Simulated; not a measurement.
# Na4HgP2: one candidate structure, part 4 of 4

Where does Na4HgP2 go from the start given, K2PdBr4 type (P4/mmm, No. 123)?

DFT PBE, scalar-relativistic, plane waves, PAW. Earlier steps stand in the parts before.

**5. Full relaxation**

input.yaml reads:

```yaml
crystal:
  lattice:
    - [7.4309053262, 0.0, 0.0]
    - [0.0, 7.4309053262, 0.0]
    - [0.0, 0.0, 3.051609373]
  atoms:
    - { symbol: Na, position: [0.271677689, 0.271677689, 0.0] }
    - { symbol: Na, position: [0.728322311, 0.271677689, 0.0] }
    - { symbol: Na, position: [0.728322311, 0.728322311, 0.0] }
    - { symbol: Na, position: [0.271677689, 0.728322311, 0.0] }
    - { symbol: Hg, position: [0.0, 0.0, 0.0] }
    - { symbol: P, position: [0.5, 0.0, 0.5] }
    - { symbol: P, position: [0.0, 0.5, 0.5] }
basis:
  ecutwfc: 420
kpoints:
  mp_grid: { grid: [6, 6, 12] }
hamiltonian:
  xc: pbe
scf:
  occupations: { method: gaussian, width: 0.1 }
output:
  forces: true
  stress: true
  eigenvalues: true
relax:
  adjacent_minimum: "off"
  f_tol: 0.01
  max_steps: 80
  cell: { stress_tol: 0.05 }
```

The run is started by

```
dft run input.yaml --threads 1 --pin off --max-ram 2560MiB --backend cpu --events-out ev --progress --plain --runs-dir out
```

Log:

```text
Warning: RAYON_NUM_THREADS=1 ignored (pool sized by the plan → 1); use --threads N
Engine: dft, x86_64-unknown-linux-gnu
Pseudopotentials: kind: paw
Pseudopotential: Na, paw, valence charge 9, recommended cutoff 420 eV (normal), Na.paw
Pseudopotential: Hg, paw, valence charge 20, recommended cutoff 420 eV (normal), Hg.paw
Pseudopotential: P, paw, valence charge 5, recommended cutoff 420 eV (normal), P.paw
Functional definition: PBE
  parameter kappa = 0.804
  parameter beta = 0.06672455060314922
  exchange = pbe_x(kappa = kappa, mu = beta*pi^2/3)
  correlation = pbe_c(beta = beta)
Crystal: 7 atoms, lattice volume = 168.505 Å³
Basis set: ecut = 420 eV, 3323 PW (Γ), exchange–correlation on 100×100×48 points (8 copies of the dense FFT grid, shifted against one another)
Bands: 40, of which v1, the nominal top of the filled ones, is band 33 counted from 1 (32 counted from 0)
Symmetry: 16 space group operations
Space group: P4/mmm (ITA 123), of the structure as read, at distance tolerance 5.5e-5 Å
k-points: 70 of 432
Non-local potential: Na, projectors of the file, l = 0: 3, l = 1: 2, l = 2: 1
Non-local potential: Hg, projectors of the file, l = 0: 3, l = 1: 2, l = 2: 2, l = 3: 1
Non-local potential: P, projectors of the file, l = 0: 2, l = 1: 2, l = 2: 2
PAW form: soft (Blöchl's): semilocal exchange-correlation on the pseudo side does not see the compensation charge
PAW one-centre angular grid: Na, 110 points (default); XC on 64 Gauss nodes
PAW one-centre angular grid: Hg, 590 points (default); XC on 64 Gauss nodes
PAW one-centre angular grid: P, 110 points (default); XC on 64 Gauss nodes
Initial density: superposition of atomic densities (neutral atoms: chi_scale 0, normalization atom), corrected by the library's trained network
Initial wavefunctions: pseudopotential atomic-orbital guess
Functional: x = pbe(κ = 0.804, μ = 0.2195149727645171), c = pbe(β = 0.06672455060314922)
SCF iter   1: F=—  HF=-21270.975568 eV  |F-HF|=—  |Δ(HF+E_count)|=         —  Δρ=3.16e-3  dr2=7.22e-2  ethr=1.77e-3  ⟨swp⟩=8.0  Hψ=11400  notcnv=0  defer=1
preconditioner: auto → LDOS  [metal: Δε(μ)=0.011 eV  Ē_g=7.849 eV  σ=0.100 eV  W_gap=0.06  n_scr=30 (ndim 8)  ℏωp=14.6 eV  f_vac=0.055  D(μ)=3.68/eV (n_scr^D=20)  β→1.0]
SCF iter   2: F=—  HF=-21270.961101 eV  |F-HF|=—  |Δ(HF+E_count)|=   1.45e-2  Δρ=1.51e-3  dr2=4.99e-3  ethr=1.09e-4  ⟨swp⟩=2.0  Hψ=4155  notcnv=0  defer=32
SCF iter   3: F=—  HF=-21270.961151 eV  |F-HF|=—  |Δ(HF+E_count)|=   4.98e-5  Δρ=5.30e-4  dr2=8.35e-4  ethr=7.56e-6  ⟨swp⟩=2.2  Hψ=3635  notcnv=0  defer=32
SCF iter   4: F=—  HF=-21270.961023 eV  |F-HF|=—  |Δ(HF+E_count)|=   1.28e-4  Δρ=1.45e-4  dr2=9.72e-5  ethr=1.27e-6  ⟨swp⟩=2.0  Hψ=3481  notcnv=0  defer=32
SCF iter   5: F=—  HF=-21270.960906 eV  |F-HF|=—  |Δ(HF+E_count)|=   1.17e-4  Δρ=5.00e-5  dr2=5.80e-6  ethr=1.47e-7  ⟨swp⟩=2.0  Hψ=3516  notcnv=0  defer=32
SCF iter   6: F=—  HF=-21270.960906 eV  |F-HF|=—  |Δ(HF+E_count)|=   2.39e-9  Δρ=1.02e-5  dr2=2.01e-7  ethr=8.79e-9  ⟨swp⟩=2.0  Hψ=3474  notcnv=0  defer=32
SCF iter   7: F=-21270.960906 eV  HF=-21270.960906 eV  |F-HF|=8.66e-10  |Δ(HF+E_count)|=   2.92e-7  Δρ=2.94e-6  dr2=1.45e-8  ethr=1.52e-10  ⟨swp⟩=11.1  Hψ=11893  notcnv=0
SCF 1 converged in 7 iterations: F = -21270.960906 eV  dr2 = 1.45e-8
relax step   1: F+E_penalty+E_count = -21270.96090647 eV  Δ(F+E_penalty+E_count) = +0.000e0 eV  max|allowed force component| = 1.787e-2 eV/Å  Δτ_max = 0.0000 Å  P = +0.270 GPa  Ω = 168.505 Å³  (7 SCF iters, dr2 threshold 1.00e-7 eV, accepted)
Crystal: 7 atoms, lattice volume = 169.210 Å³
Basis set: ecut = 420 eV, 3331 PW (Γ), exchange–correlation on 100×100×48 points (8 copies of the dense FFT grid, shifted against one another)
Initial density: handed on by an earlier stage of this run
Initial wavefunctions: those handed on with the density
iter 1 solved again at ethr=4.51e-6 eV; its pass at ethr=3.10e-3 eV (dr2=2.97e-3 eV) is discarded
SCF iter   1: F=—  HF=-21270.984413 eV  |F-HF|=—  |Δ(HF+E_count)|=         —  Δρ=1.45e-3  dr2=2.97e-3  ethr=4.51e-6  ⟨swp⟩=2.1  Hψ=15448  notcnv=0
preconditioner: auto → LDOS  [metal: Δε(μ)=0.012 eV  Ē_g=7.737 eV  σ=0.100 eV  W_gap=0.07  n_scr=30 (ndim 8)  ℏωp=14.6 eV  f_vac=0.061  D(μ)=3.70/eV (n_scr^D=20)  β→1.0]
SCF iter   2: F=—  HF=-21270.983851 eV  |F-HF|=—  |Δ(HF+E_count)|=   5.62e-4  Δρ=4.53e-4  dr2=6.47e-4  ethr=4.50e-6  ⟨swp⟩=2.0  Hψ=4548  notcnv=0
SCF iter   3: F=—  HF=-21270.983615 eV  |F-HF|=—  |Δ(HF+E_count)|=   2.36e-4  Δρ=2.20e-4  dr2=1.02e-4  ethr=9.80e-7  ⟨swp⟩=2.0  Hψ=5015  notcnv=0
SCF iter   4: F=—  HF=-21270.983598 eV  |F-HF|=—  |Δ(HF+E_count)|=   1.67e-5  Δρ=8.69e-5  dr2=1.38e-5  ethr=1.55e-7  ⟨swp⟩=2.0  Hψ=5099  notcnv=0
SCF iter   5: F=—  HF=-21270.983596 eV  |F-HF|=—  |Δ(HF+E_count)|=   1.68e-6  Δρ=2.44e-5  dr2=1.71e-6  ethr=2.09e-8  ⟨swp⟩=2.0  Hψ=4629  notcnv=0
SCF iter   6: F=-21270.983596 eV  HF=-21270.983596 eV  |F-HF|=3.06e-8  |Δ(HF+E_count)|=   1.62e-7  Δρ=4.43e-6  dr2=7.81e-8  ethr=1.06e-9  ⟨swp⟩=7.2  Hψ=10909  notcnv=0
SCF 2 converged in 6 iterations: F = -21270.983596 eV  dr2 = 7.81e-8
relax step   2: F+E_penalty+E_count = -21270.98359609 eV  Δ(F+E_penalty+E_count) = -2.269e-2 eV  max|allowed force component| = 2.046e-2 eV/Å  Δτ_max = 0.0187 Å  P = +0.117 GPa  Ω = 169.210 Å³  energy of the carried Pulay correction = -5.827e-5 eV  (6 SCF iters, dr2 threshold 7.00e-7 eV, accepted)
Crystal: 7 atoms, lattice volume = 170.279 Å³
Basis set: ecut = 420 eV, 3347 PW (Γ), exchange–correlation on 100×100×48 points (8 copies of the dense FFT grid, shifted against one another)
iter 1 solved again at ethr=1.12e-5 eV; its pass at ethr=3.10e-3 eV (dr2=7.39e-3 eV) is discarded
SCF iter   1: F=—  HF=-21270.988556 eV  |F-HF|=—  |Δ(HF+E_count)|=         —  Δρ=1.04e-3  dr2=7.37e-3  ethr=1.12e-5  ⟨swp⟩=2.0  Hψ=14516  notcnv=0
preconditioner: auto → LDOS  [metal: Δε(μ)=0.007 eV  Ē_g=7.750 eV  σ=0.100 eV  W_gap=0.04  n_scr=30 (ndim 8)  ℏωp=14.5 eV  f_vac=0.066  D(μ)=3.36/eV (n_scr^D=12)  β→1.0]
SCF iter   2: F=—  HF=-21270.986525 eV  |F-HF|=—  |Δ(HF+E_count)|=   2.03e-3  Δρ=3.35e-4  dr2=3.04e-4  ethr=1.12e-5  ⟨swp⟩=2.8  Hψ=4507  notcnv=0
SCF iter   3: F=—  HF=-21270.986446 eV  |F-HF|=—  |Δ(HF+E_count)|=   7.94e-5  Δρ=9.39e-5  dr2=4.03e-5  ethr=4.61e-7  ⟨swp⟩=2.1  Hψ=4599  notcnv=0
SCF iter   4: F=—  HF=-21270.986444 eV  |F-HF|=—  |Δ(HF+E_count)|=   2.17e-6  Δρ=7.74e-5  dr2=9.99e-6  ethr=6.10e-8  ⟨swp⟩=2.0  Hψ=5051  notcnv=0
SCF iter   5: F=-21270.986440 eV  HF=-21270.986440 eV  |F-HF|=1.32e-8  |Δ(HF+E_count)|=   3.76e-6  Δρ=7.21e-6  dr2=1.54e-7  ethr=8.36e-10  ⟨swp⟩=6.4  Hψ=15114  notcnv=0
SCF 3 converged in 5 iterations: F = -21270.986440 eV  dr2 = 1.54e-7
relax step   3: F+E_penalty+E_count = -21270.98644006 eV  Δ(F+E_penalty+E_count) = -2.844e-3 eV  max|allowed force component| = 3.756e-3 eV/Å  Δτ_max = 0.0125 Å  P = +0.057 GPa  Ω = 170.279 Å³  energy of the carried Pulay correction = -1.461e-4 eV  (5 SCF iters, dr2 threshold 5.52e-7 eV, accepted)
Crystal: 7 atoms, lattice volume = 170.582 Å³
iter 1 solved again at ethr=4.91e-8 eV; its pass at ethr=3.10e-3 eV (dr2=3.24e-5 eV) is discarded
SCF iter   1: F=—  HF=-21270.986573 eV  |F-HF|=—  |Δ(HF+E_count)|=         —  Δρ=9.38e-5  dr2=4.03e-5  ethr=4.91e-8  ⟨swp⟩=2.6  Hψ=12461  notcnv=0
preconditioner: auto → LDOS  [metal: Δε(μ)=0.004 eV  Ē_g=7.712 eV  σ=0.100 eV  W_gap=0.02  n_scr=30 (ndim 8)  ℏωp=14.5 eV  f_vac=0.068  D(μ)=3.40/eV (n_scr^D=12)  β→1.0]
SCF iter   2: F=—  HF=-21270.986492 eV  |F-HF|=—  |Δ(HF+E_count)|=   8.14e-5  Δρ=6.02e-5  dr2=5.03e-6  ethr=4.91e-8  ⟨swp⟩=3.0  Hψ=5394  notcnv=0
SCF iter   3: F=—  HF=-21270.986485 eV  |F-HF|=—  |Δ(HF+E_count)|=   7.40e-6  Δρ=3.47e-5  dr2=2.24e-6  ethr=7.62e-9  ⟨swp⟩=2.0  Hψ=5012  notcnv=0
SCF iter   4: F=—  HF=-21270.986484 eV  |F-HF|=—  |Δ(HF+E_count)|=   5.80e-7  Δρ=1.27e-5  dr2=4.21e-7  ethr=3.39e-9  ⟨swp⟩=2.0  Hψ=3812  notcnv=0
SCF iter   5: F=—  HF=-21270.986484 eV  |F-HF|=—  |Δ(HF+E_count)|=   1.20e-7  Δρ=3.13e-6  dr2=2.45e-8  ethr=6.38e-10  ⟨swp⟩=2.1  Hψ=3656  notcnv=0
SCF iter   6: F=-21270.986484 eV  HF=-21270.986484 eV  |F-HF|=2.76e-10  |Δ(HF+E_count)|=   6.40e-9  Δρ=5.29e-7  dr2=4.99e-10  ethr=1.55e-11  ⟨swp⟩=6.0  Hψ=10291  notcnv=0
SCF 4 converged in 6 iterations: F = -21270.986484 eV  dr2 = 4.99e-10
relax step   4: F+E_penalty+E_count = -21270.98648389 eV  Δ(F+E_penalty+E_count) = -4.383e-5 eV  max|allowed force component| = 1.148e-5 eV/Å  Δτ_max = 0.0008 Å  P = +0.006 GPa  Ω = 170.582 Å³  energy of the carried Pulay correction = -1.709e-4 eV  (6 SCF iters, dr2 threshold 1.03e-8 eV, accepted)
Initial wavefunctions: pseudopotential atomic-orbital guess (no wavefunctions were taken with the density)
iter 1 solved again at ethr=1.92e-7 eV; its pass at ethr=3.10e-3 eV (dr2=1.27e-4 eV) is discarded
SCF iter   1: F=—  HF=-21270.983556 eV  |F-HF|=—  |Δ(HF+E_count)|=         —  Δρ=2.92e-4  dr2=1.34e-5  ethr=1.92e-7  ⟨swp⟩=4.0  Hψ=18242  notcnv=0
preconditioner: auto → LDOS  [metal: Δε(μ)=0.007 eV  Ē_g=7.710 eV  σ=0.100 eV  W_gap=0.04  n_scr=30 (ndim 8)  ℏωp=14.5 eV  f_vac=0.068  D(μ)=3.40/eV (n_scr^D=12)  β→1.0]
SCF iter   2: F=—  HF=-21270.986636 eV  |F-HF|=—  |Δ(HF+E_count)|=   3.08e-3  Δρ=3.05e-5  dr2=9.92e-6  ethr=2.03e-8  ⟨swp⟩=2.4  Hψ=4647  notcnv=0
SCF iter   3: F=—  HF=-21270.986624 eV  |F-HF|=—  |Δ(HF+E_count)|=   1.18e-5  Δρ=2.33e-5  dr2=1.50e-6  ethr=1.50e-8  ⟨swp⟩=1.8  Hψ=2926  notcnv=0
SCF iter   4: F=—  HF=-21270.986642 eV  |F-HF|=—  |Δ(HF+E_count)|=   1.73e-5  Δρ=3.60e-6  dr2=3.69e-8  ethr=2.27e-9  ⟨swp⟩=2.0  Hψ=3138  notcnv=0
SCF iter   5: F=—  HF=-21270.986642 eV  |F-HF|=—  |Δ(HF+E_count)|=   1.35e-7  Δρ=1.82e-6  dr2=6.41e-9  ethr=5.58e-11  ⟨swp⟩=2.1  Hψ=5085  notcnv=0
SCF iter   6: F=—  HF=-21270.986642 eV  |F-HF|=—  |Δ(HF+E_count)|=  5.09e-10  Δρ=4.95e-7  dr2=9.18e-10  ethr=9.71e-12  ⟨swp⟩=2.0  Hψ=5044  notcnv=0
SCF iter   7: F=-21270.986642 eV  HF=-21270.986642 eV  |F-HF|=7.28e-12  |Δ(HF+E_count)|=  3.64e-12  Δρ=1.00e-7  dr2=6.08e-11  ethr=1.00e-12  ⟨swp⟩=5.3  Hψ=13147  notcnv=0
SCF 5 converged in 7 iterations: F = -21270.986642 eV  dr2 = 6.08e-11
relax step   5: F+E_penalty+E_count = -21270.98664165 eV  Δ(F+E_penalty+E_count) = -1.578e-4 eV  max|allowed force component| = 9.439e-6 eV/Å  Δτ_max = 0.0000 Å  P = +0.007 GPa  Ω = 170.582 Å³  stress off target by 7.84e-3 GPa  SCF on the basis re-selected at this cell (its energy is not comparable with the rows above)  (7 SCF iters)
basis re-selected at this cell: Δ(F+E_penalty+E_count) = -1.578e-4 eV, ΔP = +0.001 GPa vs the last step (what re-selecting the basis moved, of the pressure what is left beyond the Pulay correction that the steps carried, after the strain that the cell walked since its last selection, with what the two solves' SCF thresholds leave and, on support functions, any second-order correction that the steps lacked; it is no measure of the basis error at this ecutwfc). This SCF's stress stands 7.84e-3 GPa from its target on what of the cell is left free (relax.cell.stress_tol is 5.00e-2 GPa) and its largest allowed force component is 9.44e-6 eV/Å (relax.f_tol is 1.00e-2 eV/Å): within both
SCF converged after 7 iterations
Free energy (F): -21270.986642 eV
Harris-Foulkes:  -21270.986642 eV  (|F-HF|=7.28e-12)
Internal energy: -21270.969613 eV  (E = F + TS)
E sigma→0 (E₀):  -21270.978127 eV
Entropy (-TS):   -0.017029 eV (-2.433 meV/atom)
Fermi energy:    4.886224 eV
--- Per-component energies (eV) ---
  E_band       = -1395.379613
  E_kinetic    = 1224.412421
  E_local      = -9633.244636  (includes V_loc(G=0)·N_el)
  E_nonlocal   = 600.276540
  E_hartree    = 3806.998058
  E_xc         = -497.726027
  E_vxc        = -581.986626  (∫ρ·V_xc dr)
  E_paw        = -12136.698649  (= ΣΔE_a)
  E_vpaw       = -618.834584  (= ΣTr[D̂ρ^β])
  E_aug_tail   = 0.000811  (compensation charges beyond the density's cutoff)
  E_ewald      = -4634.988132
  E_smearing   = -0.017029  (= −TS)
  E_closure    = -0.000000  (closes the sum)
  Σ components = -21270.986642   (vs F -21270.986642, Δ=0.00e0)
--- Forces (eV/Å), atoms counted from 1 ---
  atom   1  Na     0.00000944     0.00000944     0.00000000
  atom   2  Na    -0.00000944     0.00000944     0.00000000
  atom   3  Na    -0.00000944    -0.00000944     0.00000000
  atom   4  Na     0.00000944    -0.00000944     0.00000000
  atom   5  Hg     0.00000000     0.00000000     0.00000000
  atom   6  P      0.00000000    -0.00000000     0.00000000
  atom   7  P      0.00000000     0.00000000     0.00000000
  max |Σ_I F_I| component: 3.16e-30 eV/Å
--- Stress (GPa, compression-positive) ---
        0.007837       0.000000       0.000000
        0.000000       0.007837       0.000000
        0.000000       0.000000       0.004584
  P = ⅓ Tr σ = 0.0068 GPa (0.068 kbar)
--- Band table (eV; the first three rows and the last of 70) ---
  k-point 0: bands = ["-109.7187", "-58.1927", "-58.1927", "-58.0976", "-47.1256", "-47.1240", "-47.1240", "-47.1225", "-19.1317", "-19.1118", "-19.1118", "-19.0937", "-19.0097", "-19.0072", "-19.0046", "-19.0046", "-19.0020", "-18.9854", "-18.9854", "-18.9676", "-4.5628", "-4.3229", "-2.3545", "-1.8337", "-1.6688", "-1.2310", "-1.2310", "0.0501", "2.2869", "2.2869", "3.3421", "3.3421", "4.3953", "8.0477", "8.1236", "8.1360", "8.2145", "8.2145", "10.1444", "10.1444"]
  k-point 1: bands = ["-109.7187", "-58.1926", "-58.1926", "-58.0993", "-47.1252", "-47.1236", "-47.1236", "-47.1221", "-19.1308", "-19.1110", "-19.1110", "-19.0930", "-19.0142", "-19.0114", "-19.0114", "-19.0086", "-19.0086", "-18.9846", "-18.9846", "-18.9669", "-4.4815", "-4.2484", "-2.2564", "-1.8261", "-1.6627", "-1.2850", "-1.2850", "0.1295", "2.3905", "2.3905", "3.4213", "3.4213", "4.4952", "7.4492", "7.4941", "8.1425", "8.2998", "8.2998", "10.2164", "10.2164"]
  k-point 2: bands = ["-109.7185", "-58.1922", "-58.1922", "-58.1041", "-47.1240", "-47.1224", "-47.1224", "-47.1209", "-19.1283", "-19.1088", "-19.1088", "-19.0911", "-19.0333", "-19.0299", "-19.0299", "-19.0267", "-19.0056", "-18.9822", "-18.9822", "-18.9648", "-4.2440", "-4.0307", "-1.9947", "-1.8052", "-1.6467", "-1.4251", "-1.4251", "0.3884", "2.6883", "2.6883", "3.6516", "3.6516", "4.7821", "6.1056", "6.1734", "8.4195", "8.5136", "8.5136", "10.4103", "10.4103"]
  k-point 69: bands = ["-109.7181", "-58.1908", "-58.1908", "-58.1237", "-47.1188", "-47.1175", "-47.1175", "-47.1163", "-19.1127", "-19.1087", "-19.1055", "-19.1055", "-19.1018", "-19.0990", "-19.0990", "-19.0888", "-18.9868", "-18.9741", "-18.9741", "-18.9616", "-2.8055", "-2.8055", "-1.8520", "-1.8520", "-1.7203", "-1.6095", "-1.1674", "2.1589", "2.1589", "3.4034", "3.8221", "4.1266", "4.9358", "5.1812", "7.2227", "7.2669", "9.3203", "9.3203", "9.5387", "9.6602"]
--- Relaxed structure (4 steps of the walk, 4 accepted, 1 SCFs on fresh bases) ---
  F+E_penalty+E_count = -21270.98664165 eV   max|allowed force component| = 9.439e-6 eV/Å   (the final SCF, on the basis selected at the relaxed cell)
  cell:  # Å, volume = 170.5824 Å³
    - [7.373370760776298, 6.1537761687065125e-34, 0.0]
    - [6.1537761687065125e-34, 7.373370760776298, 0.0]
    - [0.0, 0.0, 3.137631822376856]
  atoms:
    - { symbol: Na, position: [0.27234170587426426, 0.27234170587426426, 0.0] }
    - { symbol: Na, position: [0.7276582941257359, 0.27234170587426426, 0.0] }
    - { symbol: Na, position: [0.7276582941257359, 0.7276582941257359, 0.0] }
    - { symbol: Na, position: [0.27234170587426426, 0.7276582941257359, 0.0] }
    - { symbol: Hg, position: [-2.5964119044816975e-34, 1.0213311668283079e-19, 0.0] }
    - { symbol: P, position: [0.5, 1.0213311668283074e-19, 0.5] }
    - { symbol: P, position: [2.1983879761654302e-34, 0.5, 0.5] }
```

Wall time 2.5 min (1 thread of Intel Xeon at 2.70GHz, shared host); peak memory 0.66 GiB.

Relaxation path:

```csv
step,energy from step 1 (eV/cell),largest force component (eV/Å),pressure (GPa),volume (Å³)
1,0.0000,0.0179,0.27,168.50
2,-0.0227,0.0205,0.12,169.21
3,-0.0255,0.0038,0.06,170.28
4,-0.0256,0.0000,0.01,170.58
5,-0.0257,0.0000,0.01,170.58
```

Step 1 is the start. Step 5 repeats the geometry before it on a plane-wave basis chosen anew for that cell, so its energy need not be comparable with the rows above.

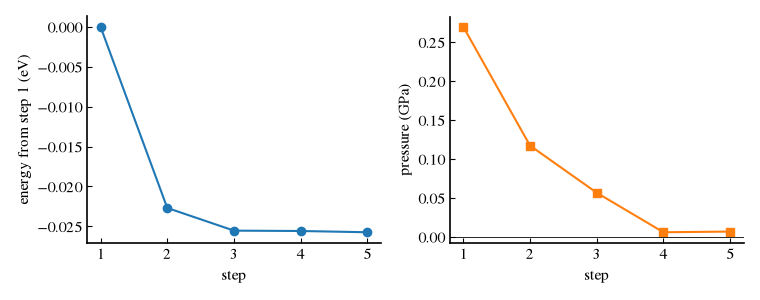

Energy and pressure along the relaxation.

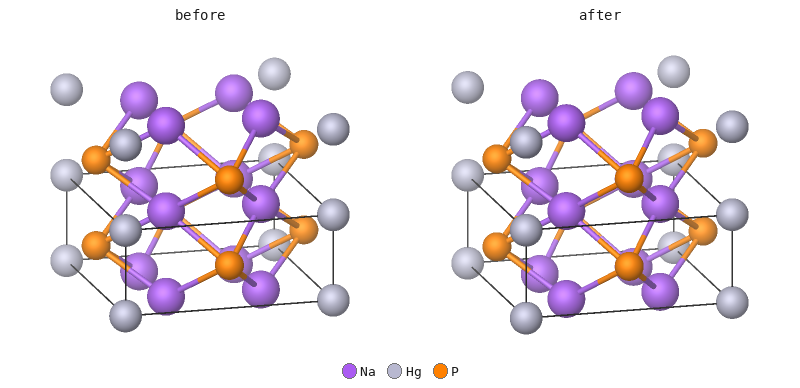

Before and after, at one scale.

|  | before | after | change |
| --- | --- | --- | --- |
| a (Å) | 7.431 | 7.373 | -0.8 % |
| b (Å) | 7.431 | 7.373 | -0.8 % |
| c (Å) | 3.052 | 3.138 | +2.8 % |
| volume (Å³/atom) | 24.07 | 24.37 | +1.2 % |
| shortest distance (Å) | 2.855 | 2.840 | -0.5 % |
| space group (0.01 Å) | P4/mmm | P4/mmm | same |

Forces and stress were held to the start's 16 operations: a distortion of lower symmetry was not tested.

**6. Variant: occupations.method tetrahedron, width left out**

input.yaml reads:

```yaml
crystal:
  lattice:
    - [7.3733707608, 0.0, 0.0]
    - [0.0, 7.3733707608, 0.0]
    - [0.0, 0.0, 3.1376318224]
  atoms:
    - { symbol: Na, position: [0.2723417059, 0.2723417059, 0.0] }
    - { symbol: Na, position: [0.7276582941, 0.2723417059, 0.0] }
    - { symbol: Na, position: [0.7276582941, 0.7276582941, 0.0] }
    - { symbol: Na, position: [0.2723417059, 0.7276582941, 0.0] }
    - { symbol: Hg, position: [0.0, 0.0, 0.0] }
    - { symbol: P, position: [0.5, 0.0, 0.5] }
    - { symbol: P, position: [0.0, 0.5, 0.5] }
basis:
  ecutwfc: 420
kpoints:
  mp_grid: { grid: [6, 6, 12] }
hamiltonian:
  xc: pbe
scf:
  occupations: { method: tetrahedron }
output:
  forces: true
  eigenvalues: true
  stress: true
```

The run is started by

```
dft run input.yaml --threads 1 --pin off --max-ram 2560MiB --backend cpu --events-out ev --progress --plain --runs-dir out
```

Log (excerpt; [...] marks lines left out):

```text
Warning: output.forces, output.stress, relax.cell or npt_langevin: where a Kohn–Sham band that disperses or a degenerate level is filled in part under the method tetrahedron, the forces or the stress that this run publishes need not agree with its energy (scf.occupations.method in the [...]
Warning: RAYON_NUM_THREADS=1 ignored (pool sized by the plan → 1); use --threads N
[...]
Pseudopotentials: kind: paw
Pseudopotential: Na, paw, valence charge 9, recommended cutoff 420 eV (normal), Na.paw
Pseudopotential: Hg, paw, valence charge 20, recommended cutoff 420 eV (normal), Hg.paw
[...]
  atom   1  Na    -0.01365652    -0.01365652    -0.00000000
  atom   2  Na     0.01365652    -0.01365652    -0.00000000
  atom   3  Na     0.01365652     0.01365652     0.00000000
  atom   4  Na    -0.01365652     0.01365652     0.00000000
  atom   5  Hg    -0.00000000     0.00000000     0.00000000
  atom   6  P     -0.00000000    -0.00000000    -0.00000000
  atom   7  P      0.00000000     0.00000000     0.00000000
[...]
--- Stress (GPa, compression-positive) ---
        0.109411       0.000000      -0.000000
        0.000000       0.109411      -0.000000
       -0.000000      -0.000000      -0.375095
  P = ⅓ Tr σ = -0.0521 GPa (-0.521 kbar)
--- Band table (eV; the first three rows and the last of 70) ---
[...]
```

Wall time 30 s (1 thread of Intel Xeon at 2.70GHz, shared host); peak memory 0.62 GiB.

```
    run     ending        energy change  pressure (GPa)  gap (eV)  force (eV/Å)  cycles     time
 step 5  converged                    0             0.0      0.00          0.00       -  2.5 min
variant  converged  -1.4 meV/atom (σ→0)            -0.1      0.00          0.02       9     30 s
```

Changing the smearing moves the energy by -1.4 meV/atom (σ→0 values).

**7. Results**

The summary covers parts 1 to 4. Changes of volume or cell count from the first structure of part 1.

Formation energies count from the elements, computed with the same settings in runs not shown here.

```
                          quantity                                                                      value
                              cell  a = 7.373 Å, b = 7.373 Å, c = 3.138 Å, α = 90.00°, β = 90.00°, γ = 90.00°
                       space group                                                           P4/mmm (No. 123)
                            volume                                                              24.37 Å³/atom
                   gap on the mesh                                                               none (metal)
formation energy from the elements                                                             -0.075 eV/atom
```

In words: The space group stayed P4/mmm, and from the first guess the volume went from 28.22 to 24.37 Å³/atom. With -0.08 eV/atom it lies under the elements, which doesn't yet make it stable against other compounds of them. The runs treat Hg without spin-orbit coupling.
